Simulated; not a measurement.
**HSE06/STO-3G run of P2H4 (diphosphine)**

Aim: the electronic atomisation energy of P2H4 (diphosphine) at HSE06/STO-3G, from 3 runs. 

The calculation is run with an electronic-structure code.

31 further runs of the same task are left out: 31 set aside as unsound or not needed.

## Step 1: The system as given

P2H4: 6 atoms, total charge 0, spin state singlet. SMILES: `PP`. Geometry: relaxed at PBE0-D4/def2-TZVP. This is one conformer, not always the lowest.

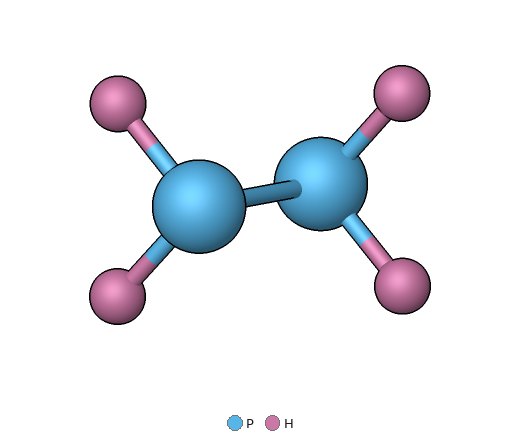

Viewed from a chosen angle; phosphorus blue, hydrogen pink.

## Step 2: The energy at HSE06/STO-3G

File molecule.yaml:

```yaml
crystal:
  periodic: [false, false, false]
  atoms:
    - symbol: P
      position_ang: [0.365100, -1.048800, -0.082300]
    - symbol: P
      position_ang: [-0.365200, 1.049100, 0.078100]
    - symbol: H
      position_ang: [-0.497000, -1.521600, 0.945000]
    - symbol: H
      position_ang: [-0.572100, -1.392900, -1.094900]
    - symbol: H
      position_ang: [0.502800, 1.524600, -0.942900]
    - symbol: H
      position_ang: [0.566400, 1.389600, 1.097000]
basis:
  gaussian: {orbitals: STO-3G}
hamiltonian: {xc: hse06}
accuracy: high
```

The run is started by

```sh
dft run molecule.yaml --threads 1 --pin off --max-ram 2610MiB --events-out events.jsonl --progress --plain --runs-dir runs
```

What it wrote:

```text
Warning: RAYON_NUM_THREADS=1 ignored (pool sized by the plan → 1); use --threads N
Functional definition: HSE06
  name "HSE06"
  parameter a = 0.25
  parameter omega = 0.11/bohr
  exchange = pbe_x - a*pbe_x_sr(omega) + a*exact_x_sr(omega)
  correlation = pbe_c
395 factors; integrals over basis functions are off by at most 6.6e-9 eV
59 factors; integrals over basis functions are off by at most 1.7e-9 eV
mean field evaluation 1: about -18424.5406 eV, gradient 8.0e0 eV
mean field evaluation 2: about -18424.6787 eV, gradient 4.7e0 eV
mean field evaluation 4: about -18424.7703 eV, gradient 7.8e-3 eV
mean field evaluation 8: about -18424.7450 eV, gradient 5.2e-4 eV
mean field -18424.74495666 eV, -677.0968884167 hartree, gradient 3.6e-8 eV, S^2 0.000000; 0 other end points of the search recorded, 0 dependent functions left out
reference -18424.74495849 eV, -677.0968884839 hartree; 17, 17 occupied and 5, 5 virtual orbitals, 395 factors
Total energy: -18424.74495849 eV, -677.0968884839 hartree
```

Run time: 1.2 s. Hardware: 1 thread of Arm Neoverse V2, shared host; peak memory 0.1 GiB.

## Step 3: The H atom, same level

File run.yaml:

```yaml
crystal:
  periodic: [false, false, false]
  atoms:
    - {symbol: H, position_ang: [0.000000, 0.000000, 0.000000]}
basis:
  gaussian: {orbitals: STO-3G}
magnetization: {spin_polarized: true, initial_magnetization: 1}
hamiltonian: {xc: {name: HSE06}}
accuracy: high
```

The run is started by

```sh
dft run run.yaml --threads 1 --pin off --max-ram 2610MiB --events-out events.jsonl --progress --plain --runs-dir runs
```

What it wrote:

```text
Warning: RAYON_NUM_THREADS=1 ignored (pool sized by the plan → 1); use --threads N
Functional definition: HSE06
  name "HSE06"
  parameter a = 0.25
  parameter omega = 0.11/bohr
  exchange = pbe_x - a*pbe_x_sr(omega) + a*exact_x_sr(omega)
  correlation = pbe_c
1 factors; integrals over basis functions are off by at most 4.6e-10 eV
1 factors; integrals over basis functions are off by at most 1.8e-10 eV
mean field evaluation 1: about -12.6861 eV, gradient 0.0e0 eV
mean field evaluation 2: about -12.6860 eV, gradient 0.0e0 eV
mean field -12.68600353 eV, -0.4662020310 hartree, gradient 0.0e0 eV, S^2 0.750000; 0 other end points of the search recorded, 0 dependent functions left out
reference -12.68600463 eV, -0.4662020713 hartree; 1, 0 occupied and 0, 1 virtual orbitals, 1 factors
Total energy: -12.68600463 eV, -0.4662020713 hartree
```

Wall time 0.12 s (1 thread of Arm Neoverse V2, shared host).

## Step 4: The P atom at the same level

File job.yaml:

```yaml
crystal:
  periodic: [false, false, false]
  atoms:
    - symbol: P
      position_ang: [0.000000, 0.000000, 0.000000]
basis:
  gaussian: {orbitals: STO-3G}
magnetization: {spin_polarized: true, initial_magnetization: 3}
accuracy: high
hamiltonian: {xc: {name: HSE06}}
```

Run the same way, it converges to -337.23333 Eh (log not shown).

## Step 5: Summary of results

At HSE06/STO-3G:

```
                     quantity          value
       molecule: total energy  -677.09689 Eh
         H atom: total energy    -0.46620 Eh
                 H atom: ⟨S²⟩          0.750
         P atom: total energy  -337.23333 Eh
                 P atom: ⟨S²⟩          3.750
electronic atomisation energy      20.828 eV
```

**Reading.** Taking the molecule apart into free atoms costs 20.83 eV (480 kcal/mol), before zero-point energy and without spin-orbit coupling. In a minimal basis such a difference can be off by several eV, whatever the method.
